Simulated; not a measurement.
# A Zn vacancy in wurtzite ZnO, 95 atoms, charge −2, part 2 of 2

PAW.

### 4 The band

Input file in.yaml:

```yaml
crystal:
  lattice:
    - [9.689772, 0.000000, 0.000000]
    - [0.000000, 11.188785, 0.000000]
    - [0.000000, 0.000000, 10.429038]
  atoms:
    - { symbol: Zn, position: [0.168210, 0.085587, 0.251812] }
    - { symbol: Zn, position: [0.166312, 0.084223, 0.749132] }
    - { symbol: Zn, position: [0.000027, 0.335346, 0.252118] }
    - { symbol: Zn, position: [0.000123, 0.334162, 0.747519] }
    # ... 3 atom lines left out here ...
    - { symbol: Zn, position: [0.334697, 0.333818, 0.743078] }
    # ... 6 atom lines left out here ...
    - { symbol: Zn, position: [0.662496, 0.335575, 0.250815] }
    - { symbol: Zn, position: [0.665364, 0.333726, 0.742968] }
    - { symbol: Zn, position: [0.500090, 0.579071, 0.250845] }
    - { symbol: Zn, position: [0.499961, 0.582693, 0.743148] }
    # ... 23 atom lines left out here ...
    - { symbol: Zn, position: [0.663961, 0.663735, 0.497931] }
    # ... 16 atom lines left out here ...
    - { symbol: O, position: [0.500070, 0.417119, 0.713340] }
    # ... 18 atom lines left out here ...
    - { symbol: O, position: [0.320212, 0.325861, 0.430964] }
    # ... 7 atom lines left out here ...
    - { symbol: O, position: [0.679837, 0.325795, 0.430892] }
    # ... 1 atom line left out here ...
    - { symbol: O, position: [0.499888, 0.600208, 0.430478] }
    # ... 7 atom lines left out here ...
  symmetry: { detect: false }
kpoints:
  mp_grid: { grid: [1, 1, 1], shift: [0.25, 0.25, 0.25] }
hamiltonian:
  xc: pbesol
total_charge: -2
scf:
  occupations: { method: fermi_dirac, width: 0.01 }
neb:
  images: 5
  f_tol: 0.06
  max_iterations: 90
  relax_end_points: true
  final_atoms:
    - { symbol: Zn, position: [0.168210, 0.085587, 0.251812] }
    - { symbol: Zn, position: [0.166312, 0.084223, 0.749132] }
    - { symbol: Zn, position: [0.000027, 0.335346, 0.252118] }
    - { symbol: Zn, position: [0.000123, 0.334162, 0.747519] }
    # ... 3 atom lines left out here ...
    - { symbol: Zn, position: [0.334697, 0.333818, 0.743078] }
    # ... 6 atom lines left out here ...
    - { symbol: Zn, position: [0.662496, 0.335575, 0.250815] }
    - { symbol: Zn, position: [0.500000, 0.416670, 0.499270] }
    - { symbol: Zn, position: [0.500090, 0.579071, 0.250845] }
    - { symbol: Zn, position: [0.499961, 0.582693, 0.743148] }
    # ... 23 atom lines left out here ...
    - { symbol: Zn, position: [0.663961, 0.663735, 0.497931] }
    # ... 16 atom lines left out here ...
    - { symbol: O, position: [0.500070, 0.417119, 0.713340] }
    # ... 18 atom lines left out here ...
    - { symbol: O, position: [0.320212, 0.325861, 0.430964] }
    # ... 7 atom lines left out here ...
    - { symbol: O, position: [0.679837, 0.325795, 0.430892] }
    # ... 1 atom line left out here ...
    - { symbol: O, position: [0.499888, 0.600208, 0.430478] }
    # ... 7 atom lines left out here ...
```

Started as:

```sh
dft run in.yaml --threads 8 --pin off --max-ram 118750MiB --runs-dir r --events-out ev --progress --plain --backend cuda --devices 0, --max-vram 170GiB
```

The log of this run was not kept. Its report gave:

```
                           item             value
                    plane waves             22135
                       k points                 1
                          bands               522
                      electrons               854
SCF iterations of the last step                 7
               free energy (eV)      -181120.7880
        E at zero smearing (eV)      -181120.7880
              Fermi energy (eV)             7.872
           largest force (eV/Å)  0.018 on atom 16
```

Wall time 43 s (1 × NVIDIA GB200 with 8 threads of Arm Neoverse-V2, shared host); peak host memory 2.8 GiB.

Images of the final band:

| image | path (Å) | energy (eV) | Zn16: x | y | z (Å) |
| --- | --- | --- | --- | --- | --- |
| 0 | 0.00 | 0.000 | 6.447 | 3.734 | 7.748 |
| 1 | 0.74 | 0.328 | 6.303 | 3.812 | 7.211 |
| 2 | 1.47 | 0.607 | 6.131 | 3.916 | 6.586 |
| 3 | 2.21 | 0.941 | 5.726 | 4.159 | 6.076 |
| 4 | 2.75 | 0.651 | 5.390 | 4.346 | 5.743 |
| 5 | 3.29 | 0.142 | 5.082 | 4.533 | 5.432 |
| 6 | 3.84 | 0.002 | 4.887 | 4.642 | 5.224 |

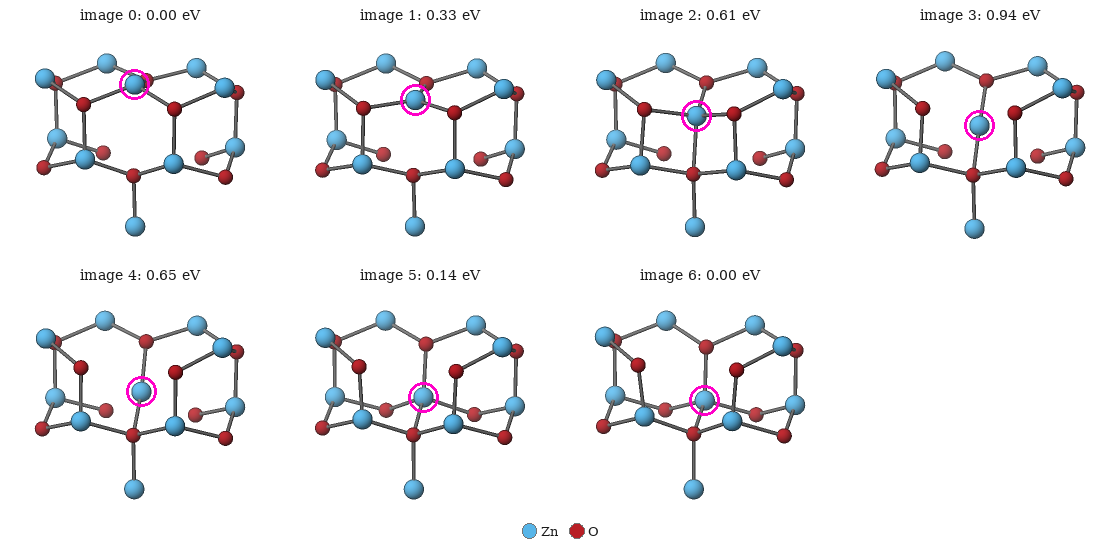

The atoms about the path in each image; Zn16 is ringed.

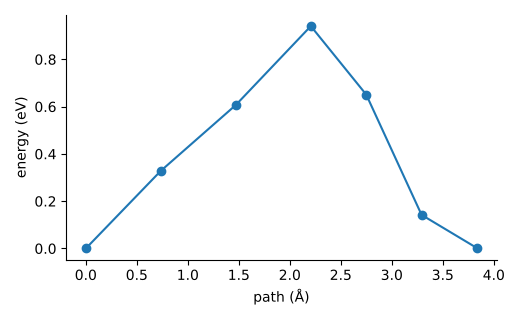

Energy along the path.

At the highest image the nearest atoms to Zn16 are O59 at 1.79 Å, O86 at 1.86 Å, O65 at 2.54 Å, O57 at 2.58 Å, Zn33 at 2.75 Å.

The barrier read from these images is 0.94 eV, at the single k point (¼, ¼, ¼) in a cell of 95 atoms.

### 5 HSE06 single point

Input file in.yaml:

```yaml
crystal:
  lattice:
    - [9.689772, 0.000000, 0.000000]
    - [0.000000, 11.188785, 0.000000]
    - [0.000000, 0.000000, 10.429038]
  atoms:
    - { symbol: Zn, position: [0.168262, 0.084582, 0.250477] }
    - { symbol: Zn, position: [0.161324, 0.085546, 0.749529] }
    - { symbol: Zn, position: [0.004037, 0.332973, 0.246997] }
    - { symbol: Zn, position: [0.982023, 0.338184, 0.745315] }
    - { symbol: Zn, position: [0.498962, 0.082230, 0.247187] }
    - { symbol: Zn, position: [0.501208, 0.089825, 0.747664] }
    - { symbol: Zn, position: [0.338766, 0.335016, 0.257030] }
    - { symbol: Zn, position: [0.324276, 0.332760, 0.750158] }
    - { symbol: Zn, position: [0.168348, 0.581920, 0.251966] }
    - { symbol: Zn, position: [0.163954, 0.582847, 0.748955] }
    - { symbol: Zn, position: [0.001011, 0.832920, 0.250198] }
    - { symbol: Zn, position: [0.996716, 0.835110, 0.750593] }
    - { symbol: Zn, position: [0.835863, 0.082726, 0.245457] }
    - { symbol: Zn, position: [0.821353, 0.093841, 0.745815] }
    - { symbol: Zn, position: [0.664000, 0.335196, 0.245154] }
    - { symbol: Zn, position: [0.590893, 0.371682, 0.582608] }
    - { symbol: Zn, position: [0.501467, 0.579643, 0.257451] }
    - { symbol: Zn, position: [0.497650, 0.588968, 0.750362] }
    - { symbol: Zn, position: [0.334188, 0.831616, 0.252223] }
    - { symbol: Zn, position: [0.330432, 0.835811, 0.750750] }
    - { symbol: Zn, position: [0.834364, 0.584616, 0.247246] }
    - { symbol: Zn, position: [0.827925, 0.579236, 0.747824] }
    - { symbol: Zn, position: [0.667038, 0.832413, 0.250803] }
    - { symbol: Zn, position: [0.665572, 0.837347, 0.749274] }
    - { symbol: Zn, position: [0.004138, 0.167120, 0.499768] }
    - { symbol: Zn, position: [0.996933, 0.169295, 0.995172] }
    - { symbol: Zn, position: [0.336680, 0.166868, 0.499459] }
    - { symbol: Zn, position: [0.332419, 0.167956, 0.999389] }
    - { symbol: Zn, position: [0.181839, 0.413664, 0.501741] }
    - { symbol: Zn, position: [0.164199, 0.417257, 0.999402] }
    - { symbol: Zn, position: [0.004184, 0.665375, 0.502647] }
    - { symbol: Zn, position: [0.999114, 0.667029, 0.998645] }
    - { symbol: Zn, position: [0.672436, 0.152880, 0.489899] }
    - { symbol: Zn, position: [0.664207, 0.169887, 0.998070] }
    - { symbol: Zn, position: [0.499920, 0.416801, 0.990790] }
    - { symbol: Zn, position: [0.340827, 0.659984, 0.501135] }
    - { symbol: Zn, position: [0.331719, 0.667167, 0.002596] }
    - { symbol: Zn, position: [0.168773, 0.915202, 0.500705] }
    - { symbol: Zn, position: [0.165392, 0.918378, 0.001194] }
    - { symbol: Zn, position: [0.851588, 0.419700, 0.490557] }
    - { symbol: Zn, position: [0.829152, 0.417004, 0.998665] }
    - { symbol: Zn, position: [0.668254, 0.665078, 0.500024] }
    - { symbol: Zn, position: [0.665453, 0.666758, 0.999820] }
    - { symbol: Zn, position: [0.500179, 0.913193, 0.501574] }
    - { symbol: Zn, position: [0.498738, 0.917138, 0.998761] }
    - { symbol: Zn, position: [0.837099, 0.914552, 0.501788] }
    - { symbol: Zn, position: [0.831889, 0.918500, 0.997824] }
    - { symbol: O, position: [0.002086, 0.166196, 0.185101] }
    - { symbol: O, position: [0.995560, 0.168991, 0.688849] }
    - { symbol: O, position: [0.333708, 0.167114, 0.188229] }
    - { symbol: O, position: [0.328441, 0.165824, 0.689759] }
    - { symbol: O, position: [0.170116, 0.416844, 0.188317] }
    - { symbol: O, position: [0.157291, 0.416840, 0.690279] }
    - { symbol: O, position: [0.003018, 0.667026, 0.188222] }
    - { symbol: O, position: [0.996943, 0.668888, 0.691430] }
    - { symbol: O, position: [0.667319, 0.164207, 0.191953] }
    - { symbol: O, position: [0.659066, 0.166093, 0.674207] }
    - { symbol: O, position: [0.498854, 0.418324, 0.186159] }
    - { symbol: O, position: [0.483663, 0.424250, 0.710078] }
    - { symbol: O, position: [0.334249, 0.666060, 0.191165] }
    - { symbol: O, position: [0.328116, 0.670548, 0.690626] }
    - { symbol: O, position: [0.167904, 0.916830, 0.190457] }
    - { symbol: O, position: [0.163322, 0.918450, 0.690121] }
    - { symbol: O, position: [0.836921, 0.417419, 0.192340] }
    - { symbol: O, position: [0.826492, 0.422579, 0.674453] }
    - { symbol: O, position: [0.667058, 0.666890, 0.188630] }
    - { symbol: O, position: [0.665406, 0.671394, 0.690257] }
    - { symbol: O, position: [0.500074, 0.914645, 0.188274] }
    - { symbol: O, position: [0.496878, 0.918376, 0.690765] }
    - { symbol: O, position: [0.834339, 0.914947, 0.187467] }
    - { symbol: O, position: [0.832382, 0.921216, 0.690527] }
    - { symbol: O, position: [0.168770, 0.080489, 0.439227] }
    - { symbol: O, position: [0.164512, 0.084039, 0.939152] }
    - { symbol: O, position: [0.012695, 0.331067, 0.435156] }
    - { symbol: O, position: [0.997475, 0.335687, 0.936161] }
    - { symbol: O, position: [0.498973, 0.077545, 0.435522] }
    - { symbol: O, position: [0.498195, 0.082975, 0.938223] }
    - { symbol: O, position: [0.338915, 0.328030, 0.440874] }
    - { symbol: O, position: [0.328359, 0.333124, 0.940391] }
    - { symbol: O, position: [0.169093, 0.581775, 0.441092] }
    - { symbol: O, position: [0.165797, 0.584458, 0.939142] }
    - { symbol: O, position: [0.002740, 0.831478, 0.439356] }
    - { symbol: O, position: [0.999327, 0.834602, 0.940156] }
    - { symbol: O, position: [0.843777, 0.078049, 0.433975] }
    - { symbol: O, position: [0.830778, 0.084030, 0.936414] }
    - { symbol: O, position: [0.685356, 0.324592, 0.436078] }
    - { symbol: O, position: [0.666101, 0.333779, 0.960023] }
    - { symbol: O, position: [0.506040, 0.586911, 0.440936] }
    - { symbol: O, position: [0.497644, 0.587770, 0.940794] }
    - { symbol: O, position: [0.333482, 0.830657, 0.440953] }
    - { symbol: O, position: [0.330886, 0.834315, 0.940526] }
    - { symbol: O, position: [0.837830, 0.587502, 0.435725] }
    - { symbol: O, position: [0.832852, 0.584987, 0.938385] }
    - { symbol: O, position: [0.669815, 0.834862, 0.439828] }
    - { symbol: O, position: [0.665754, 0.834309, 0.939085] }
  symmetry: { detect: false }
kpoints:
  mp_grid: { grid: [1, 1, 1], shift: [0.25, 0.25, 0.25] }
hamiltonian:
  xc: hse06
total_charge: -2
scf:
  occupations: { method: fermi_dirac, width: 0.01 }
output:
  forces: true
  eigenvalues: true
  populations: true
  charged_corrections: { epsilon: 8.3 }
  eigenstates: { kpoints: [[0.25, 0.25, 0.25]], e_range: [-6.0, 6.0], localisation: true }
```

Started as:

```sh
dft run in.yaml --threads 8 --pin off --max-ram 118750MiB --runs-dir r --events-out ev --progress --plain --backend cuda --devices 0, --max-vram 170GiB
```

Only the run's report was kept, not its log:

```
                   item             value
            plane waves             22135
               k points                 1
                  bands               522
              electrons               854
         SCF iterations                21
   outer exchange loops                 3
       free energy (eV)      -183222.0589
E at zero smearing (eV)      -183222.0589
      Fermi energy (eV)             7.626
   largest force (eV/Å)  0.105 on atom 16
     monopole term (eV)             0.940
```

Run time: 36 s. Hardware: 1 × NVIDIA GB200 with 8 threads of Arm Neoverse-V2, shared host; peak host memory 4.7 GiB.

At the single k point (¼, ¼, ¼) the filled levels end at 5.955 eV and the empty ones begin at 9.297 eV, a spacing of 3.34 eV.

The states next to the gap (eigenstates.tsv), from the top filled level:

```csv
level (eV),spin,filling,atoms sharing it,main element,its share,largest atom
-0.42,both,2.00,46.0,O,0.74,–
-0.33,both,2.00,34.0,O,0.75,–
-0.31,both,2.00,26.5,O,0.78,O57 (0.10)
-0.25,both,2.00,16.1,O,0.78,O78 (0.20)
-0.21,both,2.00,21.8,O,0.78,O88 (0.14)
-0.10,both,2.00,37.3,O,0.76,–
0.00,both,2.00,4.7,O,0.83,O87 (0.45)
3.34,both,0.00,93.5,O,0.52,–
```

### 6 Results

This closing draws on all 2 parts.

```
                   level         time  top filled to lowest empty (eV)
      PBEsol, relaxation  5.2 s (GPU)                             1.50
                   HSE06   36 s (GPU)                             3.14
HSE06, at the band's top   36 s (GPU)                             3.34
```

| quantity | value |
| --- | --- |
| relaxation | 5 recorded steps, 1.37 eV gained |
| largest shift | 0.24 Å (O59) |
| barrier forwards, backwards | 0.94, 0.94 eV |
| jump | Zn by 3.10 Å |
| band iterations | 10 |
| top less start by HSE06 | 1.04 eV |

**In words.** The relaxation lowers the energy by 1.37 eV; the largest shift is 0.24 Å (O59). The PBEsol barrier is 0.94 eV forwards and 0.94 eV back, about 36 times kT at 300 K, without charge corrections. The cell's size and k points aren't converged for it. The top is a first-order saddle. On the same two geometries HSE06 gives 1.04 eV. At the same k points, PBEsol gives a spacing 1.64 eV smaller than the 3.14 eV of HSE06. In a defect cell this spacing can involve defect levels, so it need not be the gap.
